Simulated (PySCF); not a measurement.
C3H8OSSi: excited-state calculation

System: C3H8OSSi, SMILES C=CO[SiH2]SC.
Method: TDDFT BLYP/3-21G, vertical, gas phase, core orbitals frozen in the response (PySCF 2.14.0).

The geometry comes from this level: GFN2-xTB. It belongs to a series of runs on one base structure; here: BLYP/3-21G; 1 states; damp 0.1; conv 1e-08.

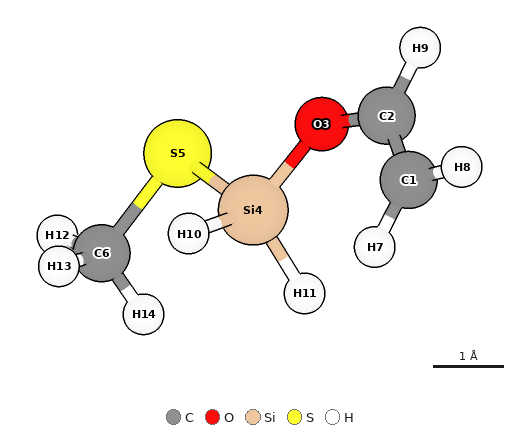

The input geometry (ball-and-stick view, seen at a tilt; atoms are numbered from 1 in the order of the input). Bond lengths as drawn: C–C 1.32 Å, C–H 1.07 to 1.08 Å, C–O 1.34 Å, C–S 1.82 Å, H–Si 1.46 Å, O–Si 1.62 Å and S–Si 2.12 Å.

The input
```
{"job": {"kind": "uv", "xc": "BLYP", "basis": "3-21G", "nstates": 1, "ntriplets": 2, "tda": false, "scf": {"damp": 0.1, "conv": 1e-08}}, "charge": 0, "multiplicity": 1}
C     -2.927623    -0.079089    -0.583994
C     -2.410863     0.988637    -0.006598
O     -1.112516     1.184360     0.275803
Si     0.177269     0.244212     0.022890
S      1.741745     1.458454     0.792718
C      3.125126     0.340505     0.415785
H     -2.312480    -0.908837    -0.882265
H     -3.981909    -0.147920    -0.771707
H     -3.016438     1.833066     0.299406
H      0.410288    -0.020705    -1.395517
H      0.109300    -1.012166     0.767315
H      4.030155     0.823441     0.766641
H      3.182897     0.178286    -0.655209
H      2.984373    -0.602692     0.932566
```

The first line tells a small driver script what to run in PySCF; the rest is the geometry in Å.

Run on 1 CPU thread, shared host.

Launch command:
```bash
OMP_NUM_THREADS=1 python <driver script> task.json out
```

What the program printed
```
damping 0.10 in the first 6 cycles
final grid: 111480 points
cycle   1  E = -877.2312867533  dE =  1.868e-01  |g| = 7.660e-01  |ddm| = 3.613e+00
cycle   2  E = -877.0474576275  dE =  1.838e-01  |g| = 1.242e+00  |ddm| = 2.397e+00
cycle   3  E = -876.7481224090  dE =  2.993e-01  |g| = 1.864e+00  |ddm| = 3.054e+00
cycle   4  E = -873.4639299056  dE =  3.284e+00  |g| = 3.617e+00  |ddm| = 8.157e+00
cycle   5  E = -867.6948189376  dE =  5.769e+00  |g| = 6.327e+00  |ddm| = 1.003e+01
cycle   6  E = -837.8898637273  dE =  2.980e+01  |g| = 6.601e+00  |ddm| = 3.294e+01
cycle   7  E = -814.7738312037  dE =  2.312e+01  |g| = 9.159e+00  |ddm| = 3.639e+01
cycle   8  E = -849.1194435151  dE = -3.435e+01  |g| = 5.666e+00  |ddm| = 2.440e+01
cycle   9  E = -830.7571333376  dE =  1.836e+01  |g| = 7.592e+00  |ddm| = 3.132e+01
cycle  10  E = -876.8633250656  dE = -4.611e+01  |g| = 1.297e+00  |ddm| = 2.627e+01
cycle  11  E = -876.6926390062  dE =  1.707e-01  |g| = 1.799e+00  |ddm| = 3.089e+00
cycle  12  E = -877.3156593281  dE = -6.230e-01  |g| = 4.519e-01  |ddm| = 1.776e+00
cycle  13  E = -877.3438973730  dE = -2.824e-02  |g| = 2.213e-01  |ddm| = 5.880e-01
cycle  14  E = -877.3576292882  dE = -1.373e-02  |g| = 5.075e-02  |ddm| = 3.169e-01
cycle  15  E = -877.3582963139  dE = -6.670e-04  |g| = 1.739e-02  |ddm| = 8.327e-02
cycle  16  E = -877.3583725574  dE = -7.624e-05  |g| = 6.289e-03  |ddm| = 2.740e-02
cycle  17  E = -877.3583845141  dE = -1.196e-05  |g| = 1.649e-03  |ddm| = 8.453e-03
cycle  18  E = -877.3583852992  dE = -7.852e-07  |g| = 3.464e-04  |ddm| = 2.923e-03
cycle  19  E = -877.3583853379  dE = -3.865e-08  |g| = 3.982e-05  |ddm| = 5.832e-04
cycle  20  E = -877.3583853385  dE = -5.944e-10  |g| = 7.578e-06  |ddm| = 7.900e-05
converged SCF energy = -877.3583853385

Static polarisability (au): isotropic 67.052, principal 39.286 63.133 98.738

Singlet excitations
state   eV       nm        f      main configurations
  1   4.9784    249.0   0.00055   H->L 0.98

Triplet excitations (Tamm-Dancoff, eV): 4.6966 4.7959
```

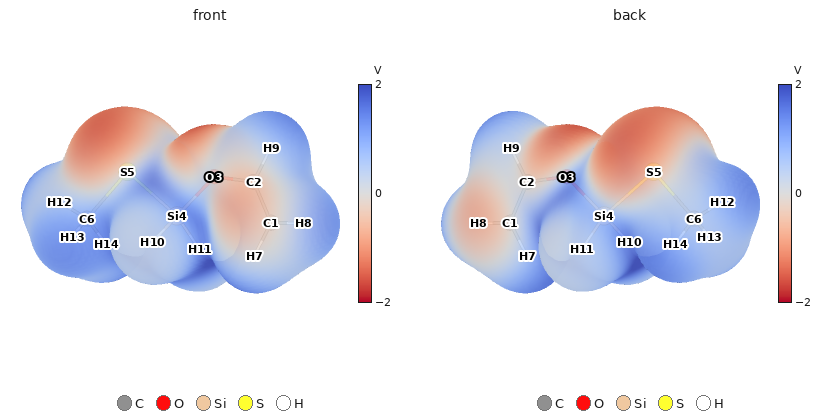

The electrostatic potential painted on the density surface at 0.004 e/bohr³, seen at a tilt and from behind; the colour scale runs from red (negative) to blue (positive). A positive charge is drawn to the negative regions and a negative charge to the positive ones.

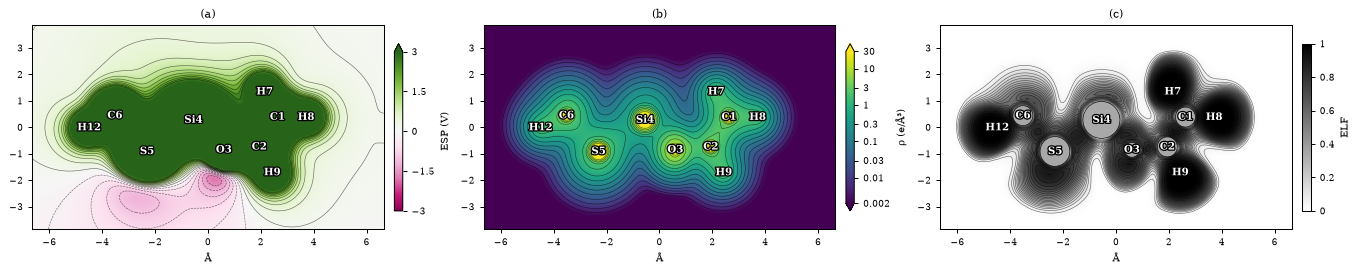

(a) electrostatic potential; (b) total electron density; (c) ELF on the plane of atoms C2, O3 and Si4. Grey discs, where drawn, cover atomic cores. Atoms in the plane: C, O, Si, S and H. C–C (1.32 Å): ρ is about 2.3 e/Å³ halfway; the ELF peaks at about 0.95 between the atoms; a multiple bond by its length, whose ELF region spreads away from the axis. Si–S (2.12 Å): ρ at the midpoint is about 0.72 e/Å³; the ELF peaks at about 0.90 between the atoms, which marks a covalent bond.

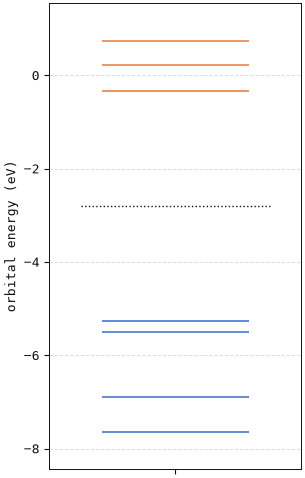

Orbital energies near the frontier; the dotted line parts filled from empty levels, and levels within 0.02 eV of each other stand side by side. Highest filled −5.26 eV, lowest empty −0.34 eV, 4.92 eV apart.

Key numbers

- outcome: converged
- total energy: −877.358385 hartree
- HOMO: −5.26 eV
- LUMO: −0.34 eV
- dipole moment: 2.37 D
- mean polarisability: 67.05 a.u.
- lowest singlet excitation: 4.98 eV
- wall time: 12 s
- peak memory: 0.36 GiB

Notes

Settings chosen away from the usual ones: BLYP/3-21G; 1 states; damp 0.1; conv 1e-08.

Hardware: one thread of Arm Neoverse V2. The machine was shared with other jobs.
